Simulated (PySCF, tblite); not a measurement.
# C4H12Si: bond homolysis, part 3 of 4

tblite 0.8.0 and PySCF 2.14.0. Atoms count from 0.

## 14. Bond homolysis: M06-2X/def2-TZVP

This step combines the energies above: geometries from PBE0-D3(BJ)/def2-SVP, zero-point and thermal terms from GFN2-xTB.

Job settings and geometry (Å):

```
{"job": {"kind": "bd", "cap": 8, "geom": {"xc": "PBE0", "basis": "def2-SVP", "d3": "d3bj", "grid": 1}, "level": {"xc": "M06-2X", "basis": "def2-TZVP", "grid": 3}}, "charge": 0, "multiplicity": 1}
C     -0.182281    -1.232114    -1.414427
Si    -0.000580     0.000611    -0.001057
C     -0.044519     1.753662    -0.689529
C     -1.416610    -0.231200     1.220238
C      1.640265    -0.286115     0.879019
H     -1.140569    -1.093448    -1.939743
H     -0.149568    -2.268646    -1.043037
H      0.626343    -1.113539    -2.152936
H      0.092372     2.497821     0.111085
H     -1.008059     1.962243    -1.181020
H      0.752855     1.909184    -1.433420
H     -2.392659    -0.081422     0.732092
H     -1.407531    -1.244944     1.651103
H     -1.342279     0.487903     2.051455
H      1.698802    -1.306208     1.290511
H      2.487402    -0.153534     0.187386
H      1.773363     0.421541     1.712625
```

Output (the driver's rows laid out field by field):

```text
homolysis bond by bond, M06-2X/def2-TZVP // PBE0-D3(BJ)/def2-SVP

row 1
  atoms                   0 5
  elements                C H
  length                  1.1016
  fragments               formula C4H11Si, charge 0, multiplicity 2, smiles [CH2][Si](C)(C)C, kept yes, pieces 1, point_group C1, largest_spin C 1.034; formula H, charge 0, multiplicity 2, smiles [H], kept yes, pieces 1
  electronic              448.74
  zero_kelvin             411.29
  enthalpy                418.17
  free_energy             381.01

row 2
  atoms                   0 1
  elements                C Si
  length                  1.8842
  fragments               formula CH3, charge 0, multiplicity 2, smiles [CH3], kept yes, pieces 1, point_group D3h, largest_spin C 1.111; formula C3H9Si, charge 0, multiplicity 2, smiles C[Si](C)C, kept yes, pieces 1, point_group C3v, largest_spin Si 0.906
  electronic              395.76
  zero_kelvin             374.11
  enthalpy                378.88
  free_energy             334.47
```

Run time: 3.7 min. Hardware: 1 thread of Arm Neoverse V1, shared host; peak memory 0.73 GiB.

Some single points behind these values are not shown above.

Dissociation energies (kJ/mol, gas phase, 298 K for the thermal columns):

```csv
bond,fragments,electronic,enthalpy,free energy
C0–H5,[CH2][Si](C)(C)C + [H],448.7,418.2,381.0
C0–Si1,[CH3] + C[Si](C)C,395.8,378.9,334.5
```

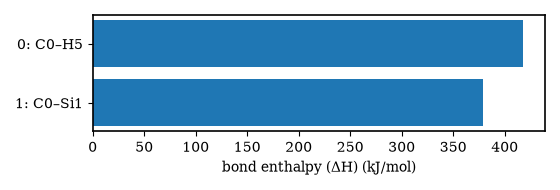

Dissociation energies, as enthalpies.

## 15. Single point (C₄H₁₂Si): r2SCAN-D3(BJ)/cc-pVDZ

Geometry: PBE0-D3(BJ)/def2-SVP.

The job, as its differences from that of step 14:

```diff
@@ -1,2 +1,2 @@
-{"job": {"kind": "bd", "cap": 8, "geom": {"xc": "PBE0", "basis": "def2-SVP", "d3": "d3bj", "grid": 1}, "level": {"xc": "M06-2X", "basis": "def2-TZVP", "grid": 3}}, "charge": 0, "multiplicity": 1}
+{"job": {"kind": "sp", "xc": "r2SCAN", "basis": "cc-pVDZ", "d3": "d3bj", "grid": 3}, "charge": 0, "multiplicity": 1}
 C     -0.182281    -1.232114    -1.414427
```

Standard output:

```text
coarse grid: 56800 points
cycle   1  E = -448.9298977302  dE = -7.479e-02  |g| = 6.734e-01  |ddm| = 7.179e+00
cycle   2  E = -448.8498966698  dE =  8.000e-02  |g| = 8.498e-01  |ddm| = 2.776e+00
cycle   3  E = -449.0542904462  dE = -2.044e-01  |g| = 2.706e-02  |ddm| = 1.497e+00
cycle   4  E = -449.0544700833  dE = -1.796e-04  |g| = 1.535e-02  |ddm| = 1.137e-01
cycle   5  E = -449.0545439460  dE = -7.386e-05  |g| = 8.775e-04  |ddm| = 4.201e-02
cycle   6  E = -449.0545441581  dE = -2.121e-07  |g| = 7.519e-05  |ddm| = 2.249e-03
final grid: 193352 points
cycle   7  E = -449.0556395451  dE = -3.441e-07  |g| = 5.203e-04  |ddm| = 6.058e-03
cycle   8  E = -449.0556395048  dE =  4.027e-08  |g| = 6.267e-04  |ddm| = 2.671e-03
cycle   9  E = -449.0556396197  dE = -1.149e-07  |g| = 4.223e-05  |ddm| = 1.412e-03
cycle  10  E = -449.0556396201  dE = -3.774e-10  |g| = 1.322e-05  |ddm| = 1.022e-04
converged SCF energy = -449.0556396201
```

It took 20 s on 1 thread of Arm Neoverse V1, shared host.

## 16. Single point (C₄H₁₁Si radical): r2SCAN-D3(BJ)/cc-pVDZ

Geometry: PBE0-D3(BJ)/def2-SVP.

Job settings and geometry (Å):

```
{"job": {"kind": "sp", "xc": "r2SCAN", "basis": "cc-pVDZ", "d3": "d3bj", "grid": 3}, "charge": 0, "multiplicity": 2}
C     -0.032088    -1.251512    -1.354443
Si     0.055751    -0.007041     0.025340
C      0.039555     1.730691    -0.700033
C     -1.415852    -0.250923     1.175598
C      1.650130    -0.250764     1.006227
H     -0.447317    -2.257820    -1.222566
H      0.365420    -1.061083    -2.358446
H      0.144501     2.488568     0.092653
H     -0.901501     1.929003    -1.236504
H      0.869540     1.870737    -1.410734
H     -2.368515    -0.102842     0.643626
H     -1.419713    -1.267464     1.600144
H     -1.379947     0.462949     2.014040
H      1.703122    -1.263539     1.435181
H      2.533822    -0.109273     0.364492
H      1.711693     0.473866     1.834499
```

Standard output:

```text
coarse grid: 54328 points
cycle   1  E = -448.2852433831  dE = -6.731e-02  |g| = 4.334e-01  |ddm| = 4.970e+00
cycle   2  E = -448.2258583971  dE =  5.938e-02  |g| = 5.379e-01  |ddm| = 1.789e+00
cycle   3  E = -448.3900027069  dE = -1.641e-01  |g| = 3.410e-02  |ddm| = 9.645e-01
cycle   4  E = -448.3905094645  dE = -5.068e-04  |g| = 2.134e-02  |ddm| = 1.080e-01
cycle   5  E = -448.3907916458  dE = -2.822e-04  |g| = 3.157e-03  |ddm| = 4.346e-02
cycle   6  E = -448.3907977631  dE = -6.117e-06  |g| = 1.992e-03  |ddm| = 1.238e-02
final grid: 183544 points
cycle   7  E = -448.3917229271  dE =  3.013e-07  |g| = 2.177e-03  |ddm| = 9.563e-03
cycle   8  E = -448.3917206788  dE =  2.248e-06  |g| = 2.947e-03  |ddm| = 1.053e-02
cycle   9  E = -448.3917257381  dE = -5.059e-06  |g| = 2.607e-04  |ddm| = 5.875e-03
cycle  10  E = -448.3917257793  dE = -4.127e-08  |g| = 2.845e-05  |ddm| = 5.993e-04
cycle  11  E = -448.3917257804  dE = -1.032e-09  |g| = 1.176e-05  |ddm| = 1.217e-04
converged SCF energy = -448.3917257804
```

It took 31 s on 1 thread of Arm Neoverse V1, shared host.

## 17. Single point (H radical): r2SCAN-D3(BJ)/cc-pVDZ

Geometry: atom.

Job settings and geometry (Å):

```
{"job": {"kind": "sp", "xc": "r2SCAN", "basis": "cc-pVDZ", "d3": "d3bj", "grid": 3}, "charge": 0, "multiplicity": 2}
H      0.000000     0.000000     0.000000
```

Standard output:

```text
coarse grid: 2472 points
cycle   1  E = -0.4972556674  dE = -5.668e-02  |g| = 3.771e-02  |ddm| = 7.438e-01
cycle   2  E = -0.4992771648  dE = -2.021e-03  |g| = 2.225e-04  |ddm| = 2.683e-01
cycle   3  E = -0.4992772348  dE = -7.007e-08  |g| = 3.903e-07  |ddm| = 1.690e-03
final grid: 9808 points
cycle   4  E = -0.4992772348  dE = -2.159e-13  |g| = 2.993e-09  |ddm| = 2.981e-06
converged SCF energy = -0.4992772348
```

Wall time 0.08 s (1 thread of Arm Neoverse V1, shared host).

## 18. Single point (CH₃ radical): r2SCAN-D3(BJ)/cc-pVDZ

Geometry: PBE0-D3(BJ)/def2-SVP.

Job settings and geometry (Å):

```
{"job": {"kind": "sp", "xc": "r2SCAN", "basis": "cc-pVDZ", "d3": "d3bj", "grid": 3}, "charge": 0, "multiplicity": 2}
C     -0.206230    -1.424680    -1.649284
H     -1.185517    -1.007875    -1.886511
H     -0.121492    -2.246717    -0.937893
H      0.688286    -1.019035    -2.122829
```

Standard output:

```text
coarse grid: 12600 points
cycle   1  E = -39.7993269616  dE = -1.772e-01  |g| = 1.363e-01  |ddm| = 2.307e+00
cycle   2  E = -39.8009516240  dE = -1.625e-03  |g| = 1.349e-01  |ddm| = 5.256e-01
cycle   3  E = -39.8114172615  dE = -1.047e-02  |g| = 1.027e-02  |ddm| = 2.674e-01
cycle   4  E = -39.8115120382  dE = -9.478e-05  |g| = 1.849e-03  |ddm| = 2.874e-02
cycle   5  E = -39.8115177393  dE = -5.701e-06  |g| = 3.542e-04  |ddm| = 8.980e-03
final grid: 43544 points
cycle   6  E = -39.8117162011  dE = -2.656e-07  |g| = 5.889e-04  |ddm| = 4.069e-03
cycle   7  E = -39.8117161651  dE =  3.596e-08  |g| = 6.446e-04  |ddm| = 2.333e-03
cycle   8  E = -39.8117163989  dE = -2.338e-07  |g| = 1.213e-05  |ddm| = 1.226e-03
cycle   9  E = -39.8117163991  dE = -1.928e-10  |g| = 2.431e-06  |ddm| = 6.440e-05
converged SCF energy = -39.8117163991
```

Wall time 0.97 s (1 thread of Arm Neoverse V1, shared host).

## 19. Single point (C3H9Si radical): r2SCAN-D3(BJ)/cc-pVDZ

Geometry: PBE0-D3(BJ)/def2-SVP.

Job settings and geometry (Å):

```
{"job": {"kind": "sp", "xc": "r2SCAN", "basis": "cc-pVDZ", "d3": "d3bj", "grid": 3}, "charge": 0, "multiplicity": 2}
Si     0.001708     0.018075     0.015982
C     -0.015329     1.764091    -0.701513
C     -1.446090    -0.218381     1.204424
C      1.638749    -0.311510     0.896391
H      0.110536     2.511131     0.102098
H     -0.966794     1.975514    -1.213116
H      0.799571     1.908373    -1.427280
H     -2.410875    -0.057766     0.699505
H     -1.450482    -1.233163     1.630864
H     -1.377066     0.500165     2.040303
H      1.679033    -1.334309     1.301168
H      2.491611    -0.183284     0.212337
H      1.771035     0.391630     1.737707
```

Standard output:

```text
coarse grid: 44200 points
cycle   1  E = -409.0088263988  dE = -6.189e-02  |g| = 4.113e-01  |ddm| = 4.463e+00
cycle   2  E = -408.9405573369  dE =  6.827e-02  |g| = 5.334e-01  |ddm| = 1.686e+00
cycle   3  E = -409.1028705819  dE = -1.623e-01  |g| = 1.948e-02  |ddm| = 9.172e-01
cycle   4  E = -409.1030881717  dE = -2.176e-04  |g| = 9.578e-03  |ddm| = 5.573e-02
cycle   5  E = -409.1031544155  dE = -6.624e-05  |g| = 6.277e-04  |ddm| = 2.229e-02
cycle   6  E = -409.1031548429  dE = -4.274e-07  |g| = 1.849e-04  |ddm| = 3.782e-03
final grid: 149808 points
cycle   7  E = -409.1039183702  dE = -3.243e-07  |g| = 2.501e-04  |ddm| = 3.415e-03
cycle   8  E = -409.1039183527  dE =  1.743e-08  |g| = 3.203e-04  |ddm| = 9.911e-04
cycle   9  E = -409.1039184091  dE = -5.640e-08  |g| = 2.956e-05  |ddm| = 5.693e-04
cycle  10  E = -409.1039184099  dE = -7.751e-10  |g| = 1.955e-05  |ddm| = 1.002e-04
converged SCF energy = -409.1039184099
```

Run time: 16 s. Hardware: 1 thread of Arm Neoverse V1, shared host.

## 20. Bond homolysis: r2SCAN-D3(BJ)/cc-pVDZ

This step combines the energies above: geometries from PBE0-D3(BJ)/def2-SVP, zero-point and thermal terms from GFN2-xTB.

Job settings and geometry (Å):

```
{"job": {"kind": "bd", "cap": 8, "geom": {"xc": "PBE0", "basis": "def2-SVP", "d3": "d3bj", "grid": 1}, "level": {"xc": "r2SCAN", "basis": "cc-pVDZ", "d3": "d3bj", "grid": 3}}, "charge": 0, "multiplicity": 1}
C     -0.182281    -1.232114    -1.414427
Si    -0.000580     0.000611    -0.001057
C     -0.044519     1.753662    -0.689529
C     -1.416610    -0.231200     1.220238
C      1.640265    -0.286115     0.879019
H     -1.140569    -1.093448    -1.939743
H     -0.149568    -2.268646    -1.043037
H      0.626343    -1.113539    -2.152936
H      0.092372     2.497821     0.111085
H     -1.008059     1.962243    -1.181020
H      0.752855     1.909184    -1.433420
H     -2.392659    -0.081422     0.732092
H     -1.407531    -1.244944     1.651103
H     -1.342279     0.487903     2.051455
H      1.698802    -1.306208     1.290511
H      2.487402    -0.153534     0.187386
H      1.773363     0.421541     1.712625
```

Output (the driver's rows laid out field by field):

```text
homolysis bond by bond, r2SCAN-D3(BJ)/cc-pVDZ // PBE0-D3(BJ)/def2-SVP

row 1
  atoms                   0 5
  elements                C H
  length                  1.1016
  fragments               formula C4H11Si, charge 0, multiplicity 2, smiles [CH2][Si](C)(C)C, kept yes, pieces 1, point_group C1, largest_spin C 1.028; formula H, charge 0, multiplicity 2, smiles [H], kept yes, pieces 1
  electronic              432.25
  zero_kelvin             394.81
  enthalpy                401.69
  free_energy             364.53

row 2
  atoms                   0 1
  elements                C Si
  length                  1.8842
  fragments               formula CH3, charge 0, multiplicity 2, smiles [CH3], kept yes, pieces 1, point_group D3h, largest_spin C 1.104; formula C3H9Si, charge 0, multiplicity 2, smiles C[Si](C)C, kept yes, pieces 1, point_group C3v, largest_spin Si 0.892
  electronic              367.58
  zero_kelvin             345.94
  enthalpy                350.7
  free_energy             306.29
```

It took 68 s on 1 thread of Arm Neoverse V1, shared host.

Dissociation energies (kJ/mol, gas phase, 298 K for the thermal columns):

```csv
bond,fragments,electronic,enthalpy,free energy
C0–H5,[CH2][Si](C)(C)C + [H],432.2,401.7,364.5
C0–Si1,[CH3] + C[Si](C)C,367.6,350.7,306.3
```

## 21. Single point (C4H12Si): B3LYP-D3(BJ)/def2-SVPD

Geometry: PBE0-D3(BJ)/def2-SVP.

The job, as its differences from that of step 20:

```diff
@@ -1,2 +1,2 @@
-{"job": {"kind": "bd", "cap": 8, "geom": {"xc": "PBE0", "basis": "def2-SVP", "d3": "d3bj", "grid": 1}, "level": {"xc": "r2SCAN", "basis": "cc-pVDZ", "d3": "d3bj", "grid": 3}}, "charge": 0, "multiplicity": 1}
+{"job": {"kind": "sp", "xc": "B3LYP", "basis": "def2-SVPD", "d3": "d3bj", "grid": 2}, "charge": 0, "multiplicity": 1}
 C     -0.182281    -1.232114    -1.414427
```

Standard output:

```text
coarse grid: 13408 points
cycle   1  E = -448.8663696887  dE = -4.344e-02  |g| = 6.246e-01  |ddm| = 5.513e+00
cycle   2  E = -448.8198041892  dE =  4.657e-02  |g| = 7.391e-01  |ddm| = 1.530e+00
cycle   3  E = -448.9706362845  dE = -1.508e-01  |g| = 2.532e-02  |ddm| = 8.841e-01
cycle   4  E = -448.9707806302  dE = -1.443e-04  |g| = 1.515e-02  |ddm| = 7.742e-02
cycle   5  E = -448.9708517934  dE = -7.116e-05  |g| = 4.468e-04  |ddm| = 3.280e-02
cycle   6  E = -448.9708518568  dE = -6.343e-08  |g| = 6.360e-05  |ddm| = 1.517e-03
final grid: 121224 points
cycle   7  E = -449.0387030339  dE = -3.725e-05  |g| = 5.428e-03  |ddm| = 1.041e-01
cycle   8  E = -449.0386992760  dE =  3.758e-06  |g| = 6.646e-03  |ddm| = 1.703e-02
cycle   9  E = -449.0387110760  dE = -1.180e-05  |g| = 9.166e-05  |ddm| = 8.257e-03
cycle  10  E = -449.0387110777  dE = -1.672e-09  |g| = 6.001e-05  |ddm| = 3.609e-04
converged SCF energy = -449.0387110777
```

Run time: 9.2 s. Hardware: 1 thread of Arm Neoverse V1, shared host.

## 22. Single point (C₄H₁₁Si radical): B3LYP-D3(BJ)/def2-SVPD

Geometry: PBE0-D3(BJ)/def2-SVP.

Job settings and geometry (Å):

```
{"job": {"kind": "sp", "xc": "B3LYP", "basis": "def2-SVPD", "d3": "d3bj", "grid": 2}, "charge": 0, "multiplicity": 2}
C     -0.032088    -1.251512    -1.354443
Si     0.055751    -0.007041     0.025340
C      0.039555     1.730691    -0.700033
C     -1.415852    -0.250923     1.175598
C      1.650130    -0.250764     1.006227
H     -0.447317    -2.257820    -1.222566
H      0.365420    -1.061083    -2.358446
H      0.144501     2.488568     0.092653
H     -0.901501     1.929003    -1.236504
H      0.869540     1.870737    -1.410734
H     -2.368515    -0.102842     0.643626
H     -1.419713    -1.267464     1.600144
H     -1.379947     0.462949     2.014040
H      1.703122    -1.263539     1.435181
H      2.533822    -0.109273     0.364492
H      1.711693     0.473866     1.834499
```

Standard output:

```text
coarse grid: 12792 points
cycle   1  E = -448.2130038014  dE = -4.528e-02  |g| = 3.982e-01  |ddm| = 3.782e+00
cycle   2  E = -448.1798920065  dE =  3.311e-02  |g| = 4.637e-01  |ddm| = 9.917e-01
cycle   3  E = -448.2990795658  dE = -1.192e-01  |g| = 2.573e-02  |ddm| = 5.466e-01
cycle   4  E = -448.2993640898  dE = -2.845e-04  |g| = 1.726e-02  |ddm| = 6.415e-02
cycle   5  E = -448.2995443591  dE = -1.803e-04  |g| = 2.554e-03  |ddm| = 2.632e-02
cycle   6  E = -448.2995489805  dE = -4.621e-06  |g| = 1.456e-03  |ddm| = 7.467e-03
final grid: 115856 points
cycle   7  E = -448.3677150435  dE = -3.467e-05  |g| = 3.940e-03  |ddm| = 7.021e-02
cycle   8  E = -448.3677117955  dE =  3.248e-06  |g| = 4.688e-03  |ddm| = 1.273e-02
cycle   9  E = -448.3677241483  dE = -1.235e-05  |g| = 1.611e-04  |ddm| = 6.201e-03
cycle  10  E = -448.3677241599  dE = -1.157e-08  |g| = 1.192e-04  |ddm| = 4.292e-04
cycle  11  E = -448.3677241688  dE = -8.940e-09  |g| = 2.367e-05  |ddm| = 2.040e-04
converged SCF energy = -448.3677241688
```

Run time: 17 s. Hardware: 1 thread of Arm Neoverse V1, shared host.

## 23. Single point (H radical): B3LYP-D3(BJ)/def2-SVPD

Geometry: atom.

Job settings and geometry (Å):

```
{"job": {"kind": "sp", "xc": "B3LYP", "basis": "def2-SVPD", "d3": "d3bj", "grid": 2}, "charge": 0, "multiplicity": 2}
H      0.000000     0.000000     0.000000
```

Standard output:

```text
coarse grid: 624 points
cycle   1  E = -0.4979574807  dE = -6.461e-02  |g| = 4.893e-02  |ddm| = 4.656e-01
cycle   2  E = -0.5013018593  dE = -3.344e-03  |g| = 1.465e-03  |ddm| = 1.284e-01
cycle   3  E = -0.5013048383  dE = -2.979e-06  |g| = 6.161e-06  |ddm| = 3.976e-03
final grid: 5376 points
cycle   4  E = -0.5013141189  dE = -2.005e-10  |g| = 3.110e-07  |ddm| = 3.167e-05
converged SCF energy = -0.5013141189
```

It took 0.04 s on 1 thread of Arm Neoverse V1, shared host.

## 24. Single point (CH₃ radical): B3LYP-D3(BJ)/def2-SVPD

Geometry: PBE0-D3(BJ)/def2-SVP.

Job settings and geometry (Å):

```
{"job": {"kind": "sp", "xc": "B3LYP", "basis": "def2-SVPD", "d3": "d3bj", "grid": 2}, "charge": 0, "multiplicity": 2}
C     -0.206230    -1.424680    -1.649284
H     -1.185517    -1.007875    -1.886511
H     -0.121492    -2.246717    -0.937893
H      0.688286    -1.019035    -2.122829
```

Standard output:

```text
coarse grid: 2952 points
cycle   1  E = -39.7990098374  dE = -1.901e-01  |g| = 1.059e-01  |ddm| = 1.470e+00
cycle   2  E = -39.8005445606  dE = -1.535e-03  |g| = 9.825e-02  |ddm| = 2.367e-01
cycle   3  E = -39.8060995359  dE = -5.555e-03  |g| = 9.760e-03  |ddm| = 1.089e-01
cycle   4  E = -39.8061847173  dE = -8.518e-05  |g| = 1.701e-03  |ddm| = 1.826e-02
cycle   5  E = -39.8061894626  dE = -4.745e-06  |g| = 2.533e-04  |ddm| = 4.948e-03
final grid: 27328 points
cycle   6  E = -39.8145249601  dE = -6.330e-06  |g| = 1.343e-03  |ddm| = 1.286e-02
cycle   7  E = -39.8145248879  dE =  7.225e-08  |g| = 1.408e-03  |ddm| = 3.028e-03
cycle   8  E = -39.8145259895  dE = -1.102e-06  |g| = 2.045e-05  |ddm| = 1.473e-03
cycle   9  E = -39.8145259901  dE = -6.154e-10  |g| = 6.538e-06  |ddm| = 5.493e-05
converged SCF energy = -39.8145259901
```

Run time: 0.43 s. Hardware: 1 thread of Arm Neoverse V1, shared host.

(Part 3 of 4 ends here.)
